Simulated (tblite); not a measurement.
**Geometry relaxation, with input and output: C6HF5O (part 1 of 2)**

The run: geometry relaxation of C6HF5O (pentafluorophenol). Method and program: GFN2-xTB geometry optimisation, gas phase (tblite 0.8.0).

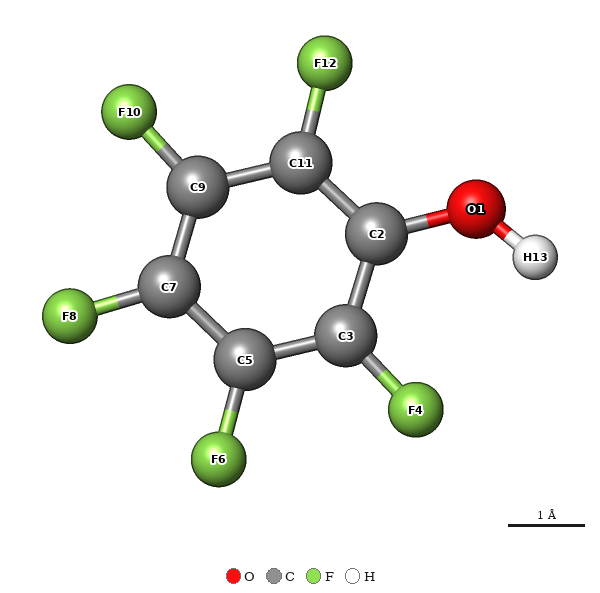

Figure 1. The input geometry (ball-and-stick view, seen at a tilt; atoms are numbered from 1 in the order of the input). Bond lengths as drawn: C–C 1.36 to 1.41 Å, C–F 1.35 to 1.37 Å, C–O 1.35 Å and H–O 1.02 Å.

Input file
```
{"job": {"kind": "relax", "xc": "GFN2-xTB", "basis": "xTB"}, "charge": 0, "multiplicity": 1}
O     -2.454000     0.553000     0.050300
C     -1.125300     0.296300     0.006100
C     -0.645500    -1.025500     0.063700
F     -1.518200    -2.058800     0.097100
C      0.697200    -1.266100     0.044300
F      1.113600    -2.570700     0.056300
C      1.643100    -0.249200    -0.036000
F      2.973500    -0.564300    -0.043900
C      1.196600     1.047100    -0.057600
F      2.050600     2.094000    -0.108300
C     -0.177000     1.292700    -0.035800
F     -0.560800     2.594700    -0.062200
H     -3.202400    -0.142200    -0.009400
```

The first line tells a small driver script what to run in tblite; the rest is the geometry in Å.

Launched with:
```bash
OMP_NUM_THREADS=1 python <driver script> task.json out
```

What the program printed
```
step      E/eV     max force
  0   -1116.52482    2.354
  1   -1116.70659    1.283
  2   -1116.75534    0.851
  3   -1116.81391    0.463
  4   -1116.83800    0.428
  5   -1116.85015    0.309
  6   -1116.85761    0.224
  7   -1116.86259    0.223
  8   -1116.86621    0.194
  9   -1116.86950    0.133
 10   -1116.87227    0.114
 11   -1116.87390    0.097
 12   -1116.87485    0.076
 13   -1116.87574    0.091
 14   -1116.87668    0.098
 15   -1116.87738    0.096
 16   -1116.87774    0.072
 17   -1116.87796    0.053
 18   -1116.87817    0.048
 19   -1116.87835    0.042
 20   -1116.87846    0.024
 21   -1116.87854    0.023
 22   -1116.87859    0.017
 23   -1116.87862    0.010
 24   -1116.87863    0.010
```

Trajectory as extended XYZ (Å, eV, eV/Å), 25 frames, from step=0 to step=24
```
13
Properties=species:S:1:pos:R:3:forces:R:3 step=0 energy=-1116.52482
O    -2.4540    0.5530    0.0503   -0.8850   0.2010  -0.1500
C    -1.1253    0.2963    0.0061   -1.7840  -1.5200   0.2220
C    -0.6455   -1.0255    0.0637   -0.6470   0.1150  -0.1400
F    -1.5182   -2.0588    0.0971    0.1580   0.4820   0.0230
C     0.6972   -1.2661    0.0443    1.1080  -1.7900  -0.1490
F     1.1136   -2.5707    0.0563   -0.1960   1.0610   0.0440
C     1.6431   -0.2492   -0.0360    1.3000  -0.7650   0.1640
F     2.9735   -0.5643   -0.0439   -1.1790   0.3440  -0.0310
C     1.1966    1.0471   -0.0576    0.2410   0.9640  -0.0490
F     2.0506    2.0940   -0.1083   -0.5090  -0.6730   0.0250
C    -0.1770    1.2927   -0.0358    0.0940   1.6020  -0.0610
F    -0.5608    2.5947   -0.0622    0.0450  -0.6810   0.0020
H    -3.2024   -0.1422   -0.0094    2.2540   0.6600   0.1010
13
Properties=species:S:1:pos:R:3:forces:R:3 step=1 energy=-1116.70659
O    -2.4667    0.5558    0.0481   -0.3100   0.6780  -0.0900
C    -1.1507    0.2746    0.0093   -0.0290   0.2180   0.1080
C    -0.6548   -1.0239    0.0617    0.4890   0.0250  -0.1260
F    -1.5159   -2.0519    0.0974   -0.1760  -0.0310   0.0330
C     0.7130   -1.2916    0.0422    0.1180   0.4970  -0.1610
F     1.1108   -2.5556    0.0570    0.1950  -0.3310   0.0510
C     1.6617   -0.2601   -0.0336   -0.7460  -0.1250   0.1550
F     2.9566   -0.5593   -0.0443    0.1250   0.0820  -0.0350
C     1.2001    1.0609   -0.0583   -0.5120  -0.5510   0.0200
F     2.0433    2.0843   -0.1080    0.1310   0.0620  -0.0100
C    -0.1757    1.3156   -0.0367   -0.2890  -0.7800   0.0170
F    -0.5602    2.5850   -0.0622   -0.2780   0.2650  -0.0150
H    -3.1702   -0.1328   -0.0080    1.2820  -0.0090   0.0530
13
Properties=species:S:1:pos:R:3:forces:R:3 step=2 energy=-1116.75534
O    -2.4729    0.5654    0.0465    0.2890   0.7670  -0.0670
C    -1.1553    0.2739    0.0112   -0.0500   0.2390   0.0860
C    -0.6497   -1.0233    0.0597    0.0990   0.0060  -0.1000
F    -1.5179   -2.0512    0.0979   -0.0330   0.0530   0.0230
C     0.7172   -1.2891    0.0396   -0.1340   0.0180  -0.1100
F     1.1130   -2.5575    0.0578    0.1570  -0.1940   0.0410
C     1.6547   -0.2636   -0.0311   -0.1980   0.0920   0.0990
F     2.9556   -0.5574   -0.0449   -0.0290   0.1130  -0.0250
C     1.1937    1.0557   -0.0582   -0.2730  -0.2380   0.0120
F     2.0439    2.0836   -0.1081   -0.0810  -0.1810   0.0020
C    -0.1794    1.3089   -0.0366   -0.3490  -0.3130   0.0160
F    -0.5638    2.5870   -0.0624   -0.1860  -0.0430  -0.0090
H    -3.1476   -0.1313   -0.0070    0.7880  -0.3190   0.0320
13
Properties=species:S:1:pos:R:3:forces:R:3 step=3 energy=-1116.81391
O    -2.4718    0.5965    0.0429    0.3430   0.2600  -0.0570
C    -1.1652    0.2766    0.0160    0.2610   0.1700   0.0230
C    -0.6443   -1.0223    0.0547   -0.3720   0.0630  -0.0430
F    -1.5202   -2.0478    0.0990    0.0380   0.0690   0.0040
C     0.7195   -1.2912    0.0339   -0.3140  -0.3100  -0.0290
F     1.1189   -2.5622    0.0598    0.0790  -0.0420   0.0170
C     1.6464   -0.2657   -0.0258    0.1740   0.1700   0.0110
F     2.9508   -0.5516   -0.0461   -0.0790   0.1250  -0.0050
C     1.1811    1.0470   -0.0578   -0.0730   0.0950   0.0150
F     2.0406    2.0759   -0.1080   -0.2830  -0.3390   0.0100
C    -0.1925    1.2982   -0.0362   -0.0380   0.2680   0.0150
F    -0.5722    2.5856   -0.0628   -0.1240  -0.2820  -0.0040
H    -3.0999   -0.1379   -0.0050    0.3880  -0.2480   0.0440
13
Properties=species:S:1:pos:R:3:forces:R:3 step=4 energy=-1116.83800
O    -2.4685    0.6172    0.0396    0.3720  -0.1010  -0.0460
C    -1.1654    0.2805    0.0191    0.1940   0.1560  -0.0220
C    -0.6471   -1.0203    0.0510   -0.3060  -0.0010  -0.0050
F    -1.5214   -2.0450    0.0998   -0.0380   0.0320  -0.0060
C     0.7163   -1.2964    0.0300   -0.2300  -0.1590   0.0100
F     1.1237   -2.5657    0.0612    0.0030   0.0210   0.0010
C     1.6429   -0.2651   -0.0224    0.0450  -0.0200  -0.0290
F     2.9471   -0.5461   -0.0470   -0.0580   0.1210   0.0080
C     1.1717    1.0429   -0.0573    0.0540   0.1040   0.0220
F     2.0342    2.0662   -0.1078   -0.2260  -0.2150   0.0060
C    -0.1994    1.2961   -0.0357    0.1680   0.3930   0.0180
F    -0.5796    2.5807   -0.0632   -0.1350  -0.1790  -0.0060
H    -3.0633   -0.1440   -0.0029    0.1590  -0.1500   0.0500
13
Properties=species:S:1:pos:R:3:forces:R:3 step=5 energy=-1116.85015
O    -2.4613    0.6259    0.0370    0.2020  -0.2310  -0.0370
C    -1.1625    0.2858    0.0204    0.2440   0.0200  -0.0430
C    -0.6521   -1.0195    0.0489   -0.1380   0.0460   0.0110
F    -1.5235   -2.0433    0.1001   -0.1330  -0.0010  -0.0100
C     0.7115   -1.2996    0.0280   -0.1250  -0.0860   0.0290
F     1.1263   -2.5678    0.0620   -0.0620   0.0640  -0.0080
C     1.6392   -0.2663   -0.0209   -0.0380  -0.0760  -0.0460
F     2.9448   -0.5411   -0.0473   -0.0720   0.0980   0.0140
C     1.1670    1.0412   -0.0566    0.0780  -0.0010   0.0260
F     2.0278    2.0584   -0.1077   -0.0470  -0.0210  -0.0020
C    -0.1998    1.3002   -0.0351    0.1700   0.2010   0.0240
F    -0.5865    2.5764   -0.0635   -0.1510   0.0550  -0.0090
H    -3.0397   -0.1492   -0.0008    0.0720  -0.0680   0.0520
13
Properties=species:S:1:pos:R:3:forces:R:3 step=6 energy=-1116.85761
O    -2.4536    0.6262    0.0349    0.1130  -0.1910  -0.0300
C    -1.1552    0.2892    0.0202    0.1020  -0.0210  -0.0430
C    -0.6572   -1.0180    0.0480    0.0540  -0.0670   0.0180
F    -1.5275   -2.0425    0.1001   -0.1680   0.0380  -0.0130
C     0.7061   -1.3027    0.0274   -0.0100   0.0390   0.0280
F     1.1266   -2.5679    0.0623   -0.0890   0.0230  -0.0090
C     1.6360   -0.2682   -0.0211   -0.1240  -0.1120  -0.0390
F     2.9423   -0.5364   -0.0472   -0.0570   0.0550   0.0130
C     1.1658    1.0397   -0.0557    0.0670  -0.0150   0.0200
F     2.0237    2.0541   -0.1077    0.1060   0.0990  -0.0060
C    -0.1969    1.3055   -0.0342    0.0910   0.0640   0.0220
F    -0.5934    2.5757   -0.0639   -0.1200   0.1540  -0.0090
H    -3.0255   -0.1535    0.0014    0.0360  -0.0650   0.0490
13
Properties=species:S:1:pos:R:3:forces:R:3 step=7 energy=-1116.86259
O    -2.4454    0.6224    0.0330   -0.0310  -0.1070  -0.0280
C    -1.1484    0.2912    0.0191    0.0670  -0.0890  -0.0310
C    -0.6599   -1.0187    0.0479    0.1090  -0.0500   0.0150
F    -1.5332   -2.0411    0.0997   -0.1660   0.0690  -0.0140
C     0.7020   -1.3043    0.0278    0.0580   0.0220   0.0210
F     1.1249   -2.5676    0.0622   -0.0850  -0.0300  -0.0070
C     1.6321   -0.2712   -0.0221   -0.0980  -0.0010  -0.0250
F     2.9396   -0.5325   -0.0468   -0.0450   0.0060   0.0100
C     1.1667    1.0391   -0.0547    0.0330   0.0120   0.0100
F     2.0230    2.0530   -0.1078    0.1880   0.1190  -0.0060
C    -0.1932    1.3110   -0.0333   -0.0130  -0.0370   0.0140
F    -0.6000    2.5777   -0.0642   -0.0660   0.1500  -0.0060
H    -3.0170   -0.1580    0.0037    0.0490  -0.0630   0.0470
13
Properties=species:S:1:pos:R:3:forces:R:3 step=8 energy=-1116.86621
O    -2.4397    0.6174    0.0311   -0.0590  -0.0310  -0.0270
C    -1.1418    0.2909    0.0177   -0.0350  -0.0470  -0.0150
C    -0.6608   -1.0200    0.0481    0.1050  -0.0730   0.0100
F    -1.5402   -2.0386    0.0992   -0.1230   0.1040  -0.0140
C     0.6997   -1.3059    0.0285    0.0780   0.0200   0.0090
F     1.1220   -2.5679    0.0621   -0.0530  -0.0870  -0.0030
C     1.6285   -0.2726   -0.0234   -0.0470   0.0630  -0.0060
F     2.9367   -0.5296   -0.0464   -0.0260  -0.0300   0.0050
C     1.1683    1.0397   -0.0538   -0.0040   0.0950  -0.0020
F     2.0257    2.0539   -0.1079    0.1830   0.0640   0.0000
C    -0.1907    1.3152   -0.0323   -0.0590  -0.0450   0.0010
F    -0.6057    2.5812   -0.0646   -0.0070   0.0570   0.0000
H    -3.0108   -0.1628    0.0063    0.0470  -0.0880   0.0420
13
Properties=species:S:1:pos:R:3:forces:R:3 step=9 energy=-1116.86950
O    -2.4351    0.6124    0.0287   -0.0870   0.0140  -0.0250
C    -1.1368    0.2901    0.0161   -0.0520  -0.0240   0.0000
C    -0.6601   -1.0226    0.0485    0.0290   0.0010   0.0020
F    -1.5489   -2.0341    0.0984   -0.0660   0.1090  -0.0130
C     0.6989   -1.3075    0.0294    0.0660  -0.0230   0.0000
F     1.1184   -2.5699    0.0619   -0.0120  -0.0980   0.0000
C     1.6247   -0.2727   -0.0246    0.0150   0.1320   0.0120
F     2.9334   -0.5274   -0.0458   -0.0060  -0.0490  -0.0010
C     1.1697    1.0426   -0.0530   -0.0150   0.1120  -0.0120
F     2.0313    2.0554   -0.1081    0.1320  -0.0070   0.0060
C    -0.1894    1.3189   -0.0315   -0.0760  -0.0270  -0.0120
F    -0.6110    2.5850   -0.0649    0.0350  -0.0370   0.0060
H    -3.0038   -0.1692    0.0096    0.0360  -0.1030   0.0380
13
Properties=species:S:1:pos:R:3:forces:R:3 step=10 energy=-1116.87227
O    -2.4327    0.6083    0.0261   -0.0650   0.0140  -0.0220
C    -1.1333    0.2888    0.0148   -0.0750   0.0470   0.0100
C    -0.6590   -1.0245    0.0488   -0.0170   0.0360  -0.0050
F    -1.5580   -2.0279    0.0975   -0.0060   0.0990  -0.0110
C     0.6995   -1.3094    0.0300    0.0140  -0.0210  -0.0070
F     1.1151   -2.5734    0.0617    0.0250  -0.0610   0.0010
C     1.6214   -0.2704   -0.0255    0.0580   0.0910   0.0260
F     2.9302   -0.5262   -0.0454    0.0060  -0.0430  -0.0050
C     1.1707    1.0470   -0.0526   -0.0200   0.1010  -0.0180
F     2.0387    2.0565   -0.1080    0.0540  -0.0650   0.0120
C    -0.1897    1.3217   -0.0310   -0.0350   0.0030  -0.0230
F    -0.6154    2.5876   -0.0651    0.0500  -0.0930   0.0100
H    -2.9961   -0.1770    0.0133    0.0120  -0.1080   0.0340
13
Properties=species:S:1:pos:R:3:forces:R:3 step=11 energy=-1116.87390
O    -2.4329    0.6061    0.0240   -0.0530  -0.0130  -0.0180
C    -1.1328    0.2889    0.0142   -0.0410   0.0540   0.0100
C    -0.6581   -1.0250    0.0488   -0.0450   0.0820  -0.0090
F    -1.5638   -2.0224    0.0967    0.0210   0.0700  -0.0090
C     0.7004   -1.3105    0.0302   -0.0140  -0.0100  -0.0080
F     1.1135   -2.5765    0.0616    0.0340   0.0060  -0.0010
C     1.6200   -0.2679   -0.0254    0.0420   0.0350   0.0290
F     2.9283   -0.5262   -0.0453    0.0160  -0.0250  -0.0050
C     1.1707    1.0511   -0.0526    0.0090   0.0110  -0.0150
F     2.0444    2.0562   -0.1078    0.0040  -0.0690   0.0130
C    -0.1905    1.3229   -0.0311   -0.0020   0.0210  -0.0250
F    -0.6173    2.5880   -0.0651    0.0350  -0.0700   0.0090
H    -2.9906   -0.1836    0.0162   -0.0050  -0.0920   0.0310
13
Properties=species:S:1:pos:R:3:forces:R:3 step=12 energy=-1116.87485
O    -2.4345    0.6049    0.0226   -0.0370  -0.0400  -0.0140
C    -1.1335    0.2898    0.0141   -0.0230   0.0600   0.0020
C    -0.6581   -1.0237    0.0486   -0.0180   0.0670  -0.0090
F    -1.5665   -2.0182    0.0961    0.0220   0.0440  -0.0080
C     0.7008   -1.3110    0.0301   -0.0370   0.0190  -0.0050
F     1.1134   -2.5780    0.0616    0.0250   0.0540  -0.0020
C     1.6197   -0.2660   -0.0247    0.0270  -0.0380   0.0230
F     2.9277   -0.5268   -0.0453    0.0130  -0.0090  -0.0030
C     1.1707    1.0530   -0.0530    0.0080  -0.0370  -0.0090
F     2.0477    2.0550   -0.1074   -0.0150  -0.0490   0.0110
C    -0.1912    1.3234   -0.0317    0.0320   0.0110  -0.0200
F    -0.6176    2.5871   -0.0649    0.0140  -0.0110   0.0050
H    -2.9875   -0.1886    0.0184   -0.0100  -0.0700   0.0290
13
Properties=species:S:1:pos:R:3:forces:R:3 step=13 energy=-1116.87574
O    -2.4367    0.6030    0.0211   -0.0260  -0.0530  -0.0080
C    -1.1347    0.2919    0.0141    0.0000   0.0320  -0.0070
C    -0.6582   -1.0213    0.0483   -0.0030   0.0510  -0.0080
F    -1.5683   -2.0137    0.0955    0.0130   0.0170  -0.0060
C     0.7005   -1.3108    0.0300   -0.0250   0.0410  -0.0010
F     1.1138   -2.5782    0.0615    0.0080   0.0810  -0.0030
C     1.6200   -0.2653   -0.0237   -0.0090  -0.0690   0.0120
F     2.9276   -0.5275   -0.0454    0.0160  -0.0010   0.0000
C     1.1709    1.0540   -0.0534    0.0210  -0.0890  -0.0010
F     2.0504    2.0530   -0.1069   -0.0190  -0.0190   0.0080
C    -0.1911    1.3239   -0.0326    0.0280   0.0070  -0.0120
F    -0.6175    2.5863   -0.0646    0.0030   0.0490   0.0000
H    -2.9852   -0.1943    0.0208   -0.0060  -0.0460   0.0260
```

Cost: a run of the GFN2-xTB geometry optimisation behind this (13 atoms in its input) needed 0.17 s (wall time) on one thread of Intel Xeon Platinum 8488C. The host was shared with other jobs, which can slow a run.
